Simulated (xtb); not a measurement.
**[WOF4]− (SMILES [O]=[W-]([F])([F])([F])[F]): a chain of runs**

We compute a geometry optimisation (doublet [WOF4]−, GFN2-xTB), then a structure relaxation (singlet AlBH4S, GFN2-xTB), then a structure relaxation (doublet [WAlBH4SOF4]−, GFN2-xTB) of F4OW and its partners. 

The calculation is run with xtb 6.7.1.

### Step 1. The structure to begin with

[WOF4]− has 6 atoms, charge -1, and is taken as a doublet. As SMILES, `[O]=[W-]([F])([F])([F])[F]`. The shape comes from GFN2-xTB, which is rough for such elements, and wasn't checked as a minimum. The run starts from this shape.

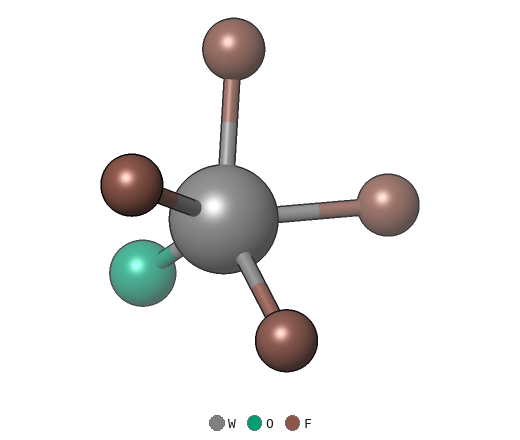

The structure, seen from a chosen angle (tungsten grey, oxygen teal, fluorine brown).

### Step 2. A structure relaxation at GFN2-xTB (run 1)

mol.xyz reads:

```xyz
6

W      0.00056000    -0.00091000     0.22421000
O      0.00401000    -0.00740000     1.91623000
F      1.83060000     0.01353000    -0.54052000
F     -0.01326000     1.83531000    -0.52664000
F     -1.83281000    -0.00928000    -0.53260000
F      0.01091000    -1.83126000    -0.54069000
```

On the command line:

```console
xtb mol.xyz -c -1 --uhf 1 --opt tight --gfn 2 -P 1 > xtb.out 2> xtb.err
```

What it wrote:

```text
* xtb version 6.7.1
[...]
          :  # basis functions                  30          :
[...]
          :  # electrons                        41          :
[...]
          :  Hamiltonian                  GFN2-xTB          :
[...]
          :  net charge                         -1          :
          :  unpaired electrons                  1          :
[...]
   *** convergence criteria satisfied after 27 iterations ***
[...]
   *** GEOMETRY OPTIMIZATION CONVERGED AFTER 1 ITERATIONS ***
[...]
   *** convergence criteria satisfied after 3 iterations ***
[...]
         ::                     SUMMARY                     ::
         :::::::::::::::::::::::::::::::::::::::::::::::::::::
         :: total energy             -25.977189947824 Eh    ::
         :: gradient norm              0.000093742000 Eh/a0 ::
         :: HOMO-LUMO gap              1.679559539347 eV    ::
         ::.................................................::
         :: SCC energy               -26.002604949145 Eh    ::
         :: -> isotropic ES            0.117967483677 Eh    ::
         :: -> anisotropic ES         -0.003929438027 Eh    ::
         :: -> anisotropic XC         -0.002915742755 Eh    ::
         :: -> dispersion             -0.003874130863 Eh    ::
         :: repulsion energy           0.025415001321 Eh    ::
         :: add. restraining           0.000000000000 Eh    ::
         :: total charge              -1.000000000000 e     ::
         :::::::::::::::::::::::::::::::::::::::::::::::::::::
[...]
        21        1.0000           -0.1308299              -3.5601 (HOMO)
        22                         -0.0691073              -1.8805 (LUMO)
[...]
     #   Z          covCN         q      C6AA      α(0)
     1  74 W        3.830     1.163   380.814    43.040
     2   8 O        0.830    -0.511    24.039     6.573
     3   9 F        0.750    -0.413    13.691     4.370
     4   9 F        0.750    -0.413    13.696     4.371
     5   9 F        0.750    -0.413    13.691     4.370
     6   9 F        0.750    -0.413    13.695     4.371
[...]
molecular dipole:
                 x           y           z       tot (Debye)
 q only:        0.001      -0.001       0.315
   full:        0.000       0.000      -0.134       0.341
molecular quadrupole (traceless):
[...]
          | TOTAL ENERGY              -25.977189947824 Eh   |
          | GRADIENT NORM               0.000093742000 Eh/α |
          | HOMO-LUMO GAP               1.679559539347 eV   |
           -------------------------------------------------
[...]
```

Standard error:

```text
normal termination of xtb
```

It also wrote xtbopt.xyz:

```text
6
 energy: -25.977189947824 gnorm: 0.000093742000 xtb: 6.7.1
W            0.00056000000000       -0.00091000000000        0.22421000000000
O            0.00401000000000       -0.00740000000000        1.91623000000000
F            1.83060000000000        0.01353000000000       -0.54052000000000
F           -0.01326000000000        1.83531000000000       -0.52664000000000
F           -1.83281000000000       -0.00928000000000       -0.53260000000000
F            0.01091000000000       -1.83126000000000       -0.54069000000000
```

It took 0.033 s on 1 thread of Intel Xeon 6975P-C (Granite Rapids), shared host.

### Step 3. AlBH4S: a structure relaxation at GFN2-xTB (run 2)

struc.xyz reads:

```xyz
7

B     -1.40995     0.52941    -0.33544
S     -0.11506     1.19223     0.66758
Al     1.37569    -0.41900     0.38773
H     -1.26261    -0.49173    -0.90525
H     -2.40281     1.13679    -0.41182
H      1.16058    -1.53768    -0.64651
H      2.65417    -0.41002     1.24372
```

On the command line:

```console
xtb struc.xyz --chrg 0 --uhf 0 --opt tight > run.log
```

What it wrote:

```text
* xtb version 6.7.1
[...]
          :  # basis functions                  28          :
[...]
          :  # electrons                        16          :
[...]
          :  Hamiltonian                  GFN2-xTB          :
[...]
          :  net charge                          0          :
          :  unpaired electrons                  0          :
[...]
   *** convergence criteria satisfied after 14 iterations ***
[...]
   *** GEOMETRY OPTIMIZATION CONVERGED AFTER 1 ITERATIONS ***
[...]
   *** convergence criteria satisfied after 3 iterations ***
[...]
         ::                     SUMMARY                     ::
         :::::::::::::::::::::::::::::::::::::::::::::::::::::
         :: total energy              -7.632135855691 Eh    ::
         :: gradient norm              0.000425029820 Eh/a0 ::
         :: HOMO-LUMO gap              3.576127748687 eV    ::
         ::.................................................::
         :: SCC energy                -7.690269257864 Eh    ::
         :: -> isotropic ES            0.049242186799 Eh    ::
         :: -> anisotropic ES          0.005376603193 Eh    ::
         :: -> anisotropic XC         -0.006376119250 Eh    ::
         :: -> dispersion             -0.003763409642 Eh    ::
         :: repulsion energy           0.058133402174 Eh    ::
         :: add. restraining           0.000000000000 Eh    ::
         :: total charge               0.000000000000 e     ::
         :::::::::::::::::::::::::::::::::::::::::::::::::::::
[...]
         8        2.0000           -0.4013255             -10.9206 (HOMO)
         9                         -0.2699052              -7.3445 (LUMO)
[...]
     #   Z          covCN         q      C6AA      α(0)
     1   5 B        2.794     0.274    17.252     6.942
     2  16 S        1.739    -0.263   152.330    20.775
     3  13 Al       2.622     0.425    92.778    19.678
     4   1 H        0.936    -0.068     4.567     3.341
     5   1 H        0.940    -0.069     4.596     3.352
     6   1 H        0.883    -0.159     8.186     4.479
     7   1 H        0.883    -0.140     7.207     4.202
[...]
molecular dipole:
                 x           y           z       tot (Debye)
 q only:       -0.141      -0.170      -0.158
   full:       -0.024      -0.460      -0.282       1.372
molecular quadrupole (traceless):
[...]
          | TOTAL ENERGY               -7.632135855691 Eh   |
          | GRADIENT NORM               0.000425029820 Eh/α |
          | HOMO-LUMO GAP               3.576127748687 eV   |
           -------------------------------------------------
[...]
```

Standard error:

```text
normal termination of xtb
```

It also wrote xtbopt.xyz:

```text
7
 energy: -7.632135855691 gnorm: 0.000425029820 xtb: 6.7.1
B           -1.40995000000000        0.52941000000000       -0.33544000000000
S           -0.11506000000000        1.19223000000000        0.66758000000000
Al           1.37569000000000       -0.41900000000000        0.38773000000000
H           -1.26261000000000       -0.49173000000000       -0.90525000000000
H           -2.40281000000000        1.13679000000000       -0.41182000000000
H            1.16058000000000       -1.53768000000000       -0.64651000000000
H            2.65417000000000       -0.41002000000000        1.24372000000000
```

Wall time 0.029 s (1 thread of Intel Xeon 6975P-C (Granite Rapids), shared host).

### Step 4. [WAlBH4SOF4]−: a geometry optimisation at GFN2-xTB (run 3)

geom.xyz reads:

```xyz
13

W      0.000560    -0.000910     0.224210
O      0.004010    -0.007400     1.916230
F      1.830600     0.013530    -0.540520
F     -0.013260     1.835310    -0.526640
F     -1.832810    -0.009280    -0.532600
F      0.010910    -1.831260    -0.540690
B     -1.588940    -5.543060     2.878010
S     -1.662570    -4.548630     4.336710
Al    -0.680460    -2.730350     3.545510
H     -1.117130    -5.116270     1.885860
H     -2.022850    -6.624250     2.935290
H     -0.366490    -2.577890     2.046990
H     -0.313170    -1.596730     4.518810
```

On the command line:

```console
xtb -o tight -c -1 -u 1 --parallel 1 -- geom.xyz | tee geom.out
```

What it wrote:

```text
* xtb version 6.7.1
[...]
          :  # basis functions                  58          :
[...]
          :  # electrons                        57          :
[...]
          :  Hamiltonian                  GFN2-xTB          :
[...]
          :  net charge                         -1          :
          :  unpaired electrons                  1          :
[...]
   *** convergence criteria satisfied after 31 iterations ***
[...]
   *** GEOMETRY OPTIMIZATION CONVERGED AFTER 59 ITERATIONS ***
[...]
   *** convergence criteria satisfied after 3 iterations ***
[...]
         ::                     SUMMARY                     ::
         :::::::::::::::::::::::::::::::::::::::::::::::::::::
         :: total energy             -33.883696760680 Eh    ::
         :: gradient norm              0.000382470522 Eh/a0 ::
         :: HOMO-LUMO gap              1.755269842877 eV    ::
         ::.................................................::
         :: SCC energy               -33.957938340045 Eh    ::
         :: -> isotropic ES           -0.162263065377 Eh    ::
         :: -> anisotropic ES         -0.024549930746 Eh    ::
         :: -> anisotropic XC         -0.010232426989 Eh    ::
         :: -> dispersion             -0.012716614875 Eh    ::
         :: repulsion energy           0.074241579365 Eh    ::
         :: add. restraining           0.000000000000 Eh    ::
         :: total charge              -1.000000000000 e     ::
         :::::::::::::::::::::::::::::::::::::::::::::::::::::
[...]
        29        1.0000           -0.1853866              -5.0446 (HOMO)
        30                         -0.1208816              -3.2894 (LUMO)
[...]
molecular dipole:
                 x           y           z       tot (Debye)
 q only:        1.044       1.789      -2.831
   full:        1.583       2.584      -3.532      11.829
molecular quadrupole (traceless):
[...]
          | TOTAL ENERGY              -33.883696760680 Eh   |
          | GRADIENT NORM               0.000382470522 Eh/α |
          | HOMO-LUMO GAP               1.755269842877 eV   |
           -------------------------------------------------
[...]
```

Standard error:

```text
normal termination of xtb
```

It took 0.71 s on 1 thread of Intel Xeon 6975P-C (Granite Rapids), shared host.

Steps, from the record of the run:

```
step  energy from the first frame kept (eV)
   0                                 0.0000
   3                                -1.6196
   6                                -4.1217
   9                                -5.0111
  12                                -5.3282
  15                                -5.5883
  18                                -5.8111
  21                                -6.0157
  24                                -6.1543
  27                                -6.2731
  30                                -6.3384
  33                                -6.4293
  36                                -6.5327
  39                                -6.5949
  42                                -6.6302
  45                                -6.6398
  48                                -6.6493
  51                                -6.6545
  54                                -6.6570
  57                                -6.6574
  58                                -6.6574
```

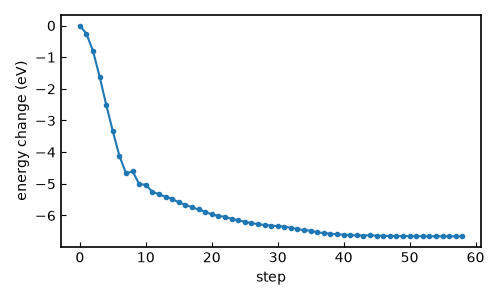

Energy along the run.

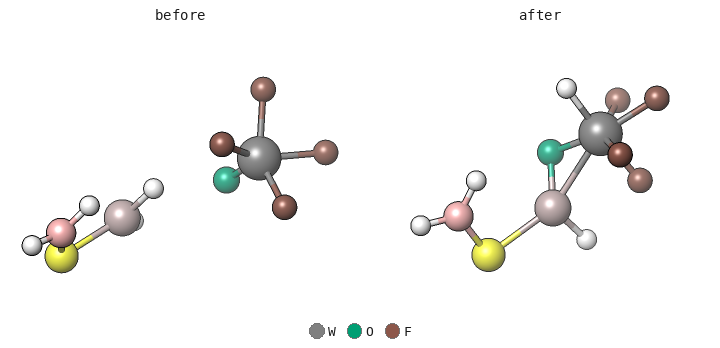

Before and after, at one scale.

After the run. Bond lengths: W1–O2 1.939 Å, W1–F3 1.971 Å, W1–F4 1.841 Å, W1–F5 1.999 Å, W1–F6 1.969 Å, B7–S8 1.737 Å, W1–Al9 2.609 Å, O2–Al9 1.700 Å, S8–Al9 2.300 Å, B7–H10 1.195 Å, B7–H11 1.174 Å, W1–H12 1.797 Å, Al9–H13 1.656 Å. Some angles: W1–O2–Al9 91.4°, O2–W1–F3 79.2°, O2–W1–F4 94.4°, O2–W1–F5 132.9°, O2–W1–F6 153.4°, O2–W1–Al9 40.6°, F3–W1–F4 87.5°, F3–W1–F5 146.9°, F3–W1–F6 74.2°, F3–W1–Al9 109.8°.

### Step 5. Summary of results

```
                                       quantity          value
       run 1, GFN2-xTB: total energy at the end   -25.97719 Eh
   run 1, GFN2-xTB: HOMO energy (partly filled)       -3.56 eV
                   run 1, GFN2-xTB: LUMO energy       -1.88 eV
             run 1, GFN2-xTB: dispersion energy  -10.17 kJ/mol
run 1, GFN2-xTB: mean polarisability (D4 model)     67.1 bohr³
                AlBH4S: total energy at the end    -7.63214 Eh
                          AlBH4S: dipole moment         1.37 D
                            AlBH4S: HOMO energy      -10.92 eV
                            AlBH4S: LUMO energy       -7.34 eV
                          AlBH4S: HOMO–LUMO gap        3.58 eV
                      AlBH4S: dispersion energy   -9.88 kJ/mol
         AlBH4S: mean polarisability (D4 model)     62.8 bohr³
         [WAlBH4SOF4]−: total energy at the end   -33.88370 Eh
     [WAlBH4SOF4]−: HOMO energy (partly filled)       -5.04 eV
                     [WAlBH4SOF4]−: LUMO energy       -3.29 eV
               [WAlBH4SOF4]−: dispersion energy  -33.39 kJ/mol
  [WAlBH4SOF4]−: mean polarisability (D4 model)    128.0 bohr³
```

**Reading.** Mulliken charges (AlBH4S) run from -0.26 on S2 to +0.42 on Al3. The optimisation ([WAlBH4SOF4]−) took 59 steps and changed the energy by -6.657 eV. Bonds broke or formed on the way.
